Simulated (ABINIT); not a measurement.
## Single-point calculation, with input and output: C

System: C (P4/mmm, 1 atom in the cell).
Method: Kohn-Sham DFT of a periodic cell, LDA, PseudoDojo NC SR LDA v0.4 stringent, no spin polarisation (ABINIT 10.8.3).

The structure was built on a prototype by a generator; it need not be a known phase.

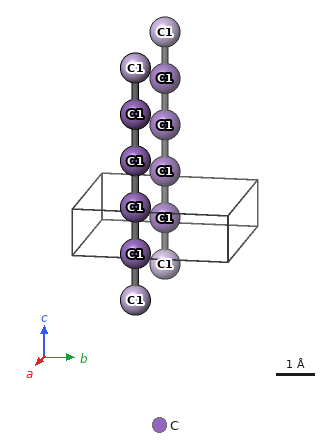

**Figure 1.** The input geometry (ball-and-stick view of the cell of the calculation, repeated 2 × 1 × 4, seen slightly off an axis; neighbours outside the cell are drawn fainter; atoms are numbered from 1 in the order of the input). An atom can appear more than once, as a periodic image.

The input
```
pp_dirpath "./"
pseudos "C.upf"

acell 4.25517 4.25517 1.28229 Angstrom
rprim
     1.0000000000     0.0000000000     0.0000000000
     0.0000000000     1.0000000000     0.0000000000
     0.0000000000     0.0000000000     1.0000000000
ntypat 1
znucl 6
natom 1
typat 1
xcart
     4.0205529569     4.0205529569     1.2115884562

ecut 41.0

kptopt 1
ngkpt 4 4 15
nshiftk 1
shiftk 0.0 0.0 0.0

ixc 7

nband 6
occopt 3
tsmear 0.05 eV

nstep 100
tolvrs 1.0e-10

iomode 3
prtwf 0
prteig 0
prtebands 0
enunit 2
prtden 1
prtvha 1
prtvclmb 1
prtpot 1
prtelf 1
```

Launched with:
```bash
abinit run.abi > log 2>&1
```

The program's output
```
.Version 10.8.3 of ABINIT
 Symmetries : space group P4/m m m (#123); Bravais tP (primitive tetrag.)
================================================================================
 Values of the parameters that define the memory need of the present run
     intxc =       0    ionmov =       0      iscf =       7    lmnmax =       4
     lnmax =       4     mgfft =      48  mpssoang =       2    mqgrid =    3001
     natom =       1  nloc_mem =       1    nspden =       1   nspinor =       1
    nsppol =       1      nsym =      16    n1xccc =    2501    ntypat =       1
    occopt =       3   xclevel =       1
       mpw =        1995          nfft =       34560          nkpt =          48
================================================================================
================================================================================

--------------------------------------------------------------------------------
------------- Echo of variables that govern the present computation ------------
--------------------------------------------------------------------------------
 -outvars: echo values of preprocessed input variables --------
            acell      8.0411059192E+00  8.0411059192E+00  2.4231769140E+00 Bohr
              amu      1.20110000E+01
             ecut      4.10000000E+01 Hartree
           enunit           2
              ixc           7
         kptrlatt        4    0    0      0    4    0      0    0   15
          kptrlen      3.21644237E+01
            natom           1
            nband           6
            ngfft          48      48      15
             nkpt          48
            nstep         100
             nsym          16
           ntypat           1
           occopt           3
        prtebands           0
           prteig           0
           prtelf           1
           prtpot           1
         prtvclmb           1
           prtvha           1
            prtwf           0
          spgroup         123
           tolvrs      1.00000000E-10
           tsmear      1.83746611E-03 Hartree
            typat      1
           xangst      2.1275849986E+00  2.1275849986E+00  6.4114499958E-01
            xcart      4.0205529569E+00  4.0205529569E+00  1.2115884562E+00
             xred      4.9999999967E-01  4.9999999967E-01  4.9999999967E-01
            znucl        6.00000

================================================================================

 chkinp: Checking input parameters for consistency.

================================================================================
== DATASET  1 ==================================================================

--- !DatasetInfo
iteration_state: {dtset: 1, }
dimensions: {natom: 1, nkpt: 48, mband: 6, nsppol: 1, nspinor: 1, nspden: 1, mpw: 1995, }
cutoff_energies: {ecut:  41.0, pawecutdg:  -1.0, }
electrons: {nelect:   4.00000000E+00, charge:   0.00000000E+00, occopt:   3.00000000E+00, tsmear:   1.83746611E-03, }
meta: {optdriver: 0, ionmov: 0, optcell: 0, iscf: 7, paral_kgb: 0, }
...

 Exchange-correlation functional for the present dataset will be:
  LDA: Perdew-Wang 92 LSD fit to Ceperley-Alder data - ixc=7
  J.P.Perdew and Y.Wang, PRB 45, 13244 (1992)

 Real(R)+Recip(G) space primitive vectors, cartesian coordinates (Bohr,Bohr^-1):
 R(1)=  8.0411059  0.0000000  0.0000000  G(1)=  0.1243610  0.0000000  0.0000000
 R(2)=  0.0000000  8.0411059  0.0000000  G(2)=  0.0000000  0.1243610  0.0000000
 R(3)=  0.0000000  0.0000000  2.4231769  G(3)=  0.0000000  0.0000000  0.4126814
 Unit cell volume ucvol=  1.5668113E+02 bohr^3
 Angles (23,13,12)=  9.00000000E+01  9.00000000E+01  9.00000000E+01 degrees

 getcut: wavevector=  0.0000  0.0000  0.0000  ngfft=  48  48  15
         ecut(hartree)=     41.000   => boxcut(ratio)=   2.00441

--- Pseudopotential description ------------------------------------------------
- pspini: atom type   1  psp file is ./C.upf
12 -1012 1 -1 1234                            pspcod,pspxc,lmax,lloc,mmax
     nproj     2     2

   1.74041201E+01                                ecore*ucvol(ha*bohr**3)
--------------------------------------------------------------------------------

================================================================================

--- !BeginCycle
iteration_state: {dtset: 1, }
solver: {iscf: 7, nstep: 100, nline: 4, wfoptalg: 0, }
tolerances: {tolvrs: 1.00E-10, }
...

     iter   Etot(hartree)      deltaE(h)  residm     vres2
 ETOT  1  -5.9566752620339    -5.957E+00 7.734E-02 2.000E+02
 ETOT  2  -5.9855237011564    -2.885E-02 1.820E-03 3.396E+00
 ETOT  3  -5.9858095725033    -2.859E-04 5.381E-04 1.669E+00
 ETOT  4  -5.9858691189723    -5.955E-05 4.368E-04 5.391E-02
 ETOT  5  -5.9858692526922    -1.337E-07 9.230E-05 8.555E-03
 ETOT  6  -5.9858693228817    -7.019E-08 3.339E-05 1.774E-04
 ETOT  7  -5.9858693239656    -1.084E-09 2.614E-05 8.891E-07
 ETOT  8  -5.9858693239823    -1.671E-11 6.259E-06 3.649E-09
 ETOT  9  -5.9858693239825    -1.732E-13 7.665E-06 3.890E-11

 At SCF step    9       vres2   =  3.89E-11 < tolvrs=  1.00E-10 =>converged.

 Compute ELF
--------------------------------------------------------------------------------

 Compute kinetic energy density

 Compute gradient of the electron density
 Electron Localization Function (ELF) [min:0;max:1]
)     Maximum=    8.9301E-01  at reduced coord.    0.4792    0.4792    0.0000
)     Minimum=    1.4981E-05  at reduced coord.    0.5000    0.5000    0.4667
   Integrated=    3.6618E+01

--------------------------------------------------------------------------------
 End of ELF section

 Cartesian components of stress tensor (hartree/bohr^3)
  sigma(1 1)=  2.85825617E-05  sigma(3 2)=  0.00000000E+00
  sigma(2 2)=  2.85825617E-05  sigma(3 1)=  0.00000000E+00
  sigma(3 3)=  7.25574836E-05  sigma(2 1)=  0.00000000E+00

--- !ResultsGS
iteration_state: {dtset: 1, }
comment   : Summary of ground state results
lattice_vectors:
- [  8.0411059,   0.0000000,   0.0000000, ]
- [  0.0000000,   8.0411059,   0.0000000, ]
- [  0.0000000,   0.0000000,   2.4231769, ]
lattice_lengths: [   8.04111,    8.04111,    2.42318, ]
lattice_angles: [ 90.000,  90.000,  90.000, ] # degrees, (23, 13, 12)
lattice_volume:   1.5668113E+02
convergence: {deltae: -1.732E-13, res2:  3.890E-11, residm:  7.665E-06, diffor: null, }
etotal    :  -5.98586932E+00
entropy   :   0.00000000E+00
fermie    :  -4.64028195E-02
cartesian_stress_tensor: # hartree/bohr^3
- [  2.85825617E-05,   0.00000000E+00,   0.00000000E+00, ]
- [  0.00000000E+00,   2.85825617E-05,   0.00000000E+00, ]
- [  0.00000000E+00,   0.00000000E+00,   7.25574836E-05, ]
pressure_GPa:  -1.2722E+00
xred      :
- [  5.0000E-01,   5.0000E-01,   5.0000E-01,  C]
cartesian_forces: # hartree/bohr
- [ -0.00000000E+00,  -0.00000000E+00,  -0.00000000E+00, ]
force_length_stats: {min:   0.00000000E+00, max:   0.00000000E+00, mean:   0.00000000E+00, }
...

 Integrated electronic density in atomic spheres:
 ------------------------------------------------
 Atom  Sphere_radius  Integrated_density
    1        2.00000          4.69362432
================================================================================

 ----iterations are completed or convergence reached----

 Mean square residual over all n,k,spin=   27.608E-09; max=  76.651E-07
 reduced coordinates (array xred) for    1 atoms
       0.499999999666      0.499999999666      0.499999999672
 rms dE/dt=  0.0000E+00; max dE/dt=  0.0000E+00; dE/dt below (all hartree)
    1       0.000000000000      0.000000000000      0.000000000000

 cartesian coordinates (angstrom) at end:
    1      2.12758499857677     2.12758499857677     0.64114499957923

 cartesian forces (hartree/bohr) at end:
    1     -0.00000000000000    -0.00000000000000    -0.00000000000000
 frms,max,avg= 0.0000000E+00 0.0000000E+00   0.000E+00  0.000E+00  0.000E+00 h/b

 cartesian forces (eV/Angstrom) at end:
    1     -0.00000000000000    -0.00000000000000    -0.00000000000000
 frms,max,avg= 0.0000000E+00 0.0000000E+00   0.000E+00  0.000E+00  0.000E+00 e/A
 length scales=  8.041105919179  8.041105919179  2.423176913990 bohr
              =  4.255170000000  4.255170000000  1.282290000000 angstroms
 Fermi (or HOMO) energy (hartree) =  -0.04640   Average Vxc (hartree)=  -0.23487
 Eigenvalues (hartree) for nkpt=  48  k points:
 kpt#   1, nband=  6, wtk=  0.00417, kpt=  0.0000  0.0000  0.0000 (reduced coord)
  -0.65740   -0.25761   -0.25761    0.06425    0.22091    0.39296
      occupation numbers for kpt#   1
   2.00000    2.00000    2.00000    0.00000    0.00000    0.00000
 prteigrs : prtvol=0 or 1, do not print more k-points.

 Fermi (or HOMO) energy (eV) =  -1.26269   Average Vxc (eV)=  -6.39109
 Eigenvalues (   eV  ) for nkpt=  48  k points:
 kpt#   1, nband=  6, wtk=  0.00417, kpt=  0.0000  0.0000  0.0000 (reduced coord)
 -17.88879   -7.00987   -7.00987    1.74825    6.01136   10.69306
 prteigrs : prtvol=0 or 1, do not print more k-points.

--- !EnergyTerms
iteration_state     : {dtset: 1, }
comment             : Components of total free energy in Hartree
kinetic             :  4.14711898914343E+00
hartree             :  3.31621410498316E+00
xc                  : -2.07944561212970E+00
Ewald energy        : -1.49870868166951E+00
psp_core            :  1.11079875448840E-01
local_psp           : -9.65889234298435E+00
non_local_psp       : -3.22931801507928E-01
internal            : -5.98556546871607E+00
'-kT*entropy'       : -3.03855266423187E-04
total_energy        : -5.98586932398250E+00
total_energy_eV     : -1.62883802192857E+02
band_energy         : -1.47451657432391E+00
...

 Cartesian components of stress tensor (hartree/bohr^3)
  sigma(1 1)=  2.85825617E-05  sigma(3 2)=  0.00000000E+00
  sigma(2 2)=  2.85825617E-05  sigma(3 1)=  0.00000000E+00
  sigma(3 3)=  7.25574836E-05  sigma(2 1)=  0.00000000E+00

-Cartesian components of stress tensor (GPa)         [Pressure= -1.2722E+00 GPa]
- sigma(1 1)=  8.40927999E-01  sigma(3 2)=  0.00000000E+00
- sigma(2 2)=  8.40927999E-01  sigma(3 1)=  0.00000000E+00
- sigma(3 3)=  2.13471487E+00  sigma(2 1)=  0.00000000E+00

== END DATASET(S) ==============================================================
================================================================================

 -outvars: echo values of variables after computation  --------
            acell      8.0411059192E+00  8.0411059192E+00  2.4231769140E+00 Bohr
           etotal     -5.9858693240E+00
            fcart     -0.0000000000E+00 -0.0000000000E+00 -0.0000000000E+00
           strten      2.8582561716E-05  2.8582561716E-05  7.2557483637E-05
                       0.0000000000E+00  0.0000000000E+00  0.0000000000E+00
           xangst      2.1275849986E+00  2.1275849986E+00  6.4114499958E-01
             xred      4.9999999967E-01  4.9999999967E-01  4.9999999967E-01
 Calculation completed.
```

Key numbers

| quantity | value |
| --- | --- |
| outcome | converged |
| space group (tolerance 0.01 Å) | P4/mmm (123) |
| electrons treated | 4 |
| free energy | −162.8838 eV |
| Fermi energy | −1.263 eV |
| gap on the k-point mesh | none (metallic) |
| pressure | −1.27 GPa |
| largest force (length of the vector) | under 0.001 eV/Å |
| hardware | 1 thread of Intel Xeon (Granite Rapids), 32 GiB of memory available, shared host |
| wall time | 6.4 s |
| peak memory | 0.07 GiB |
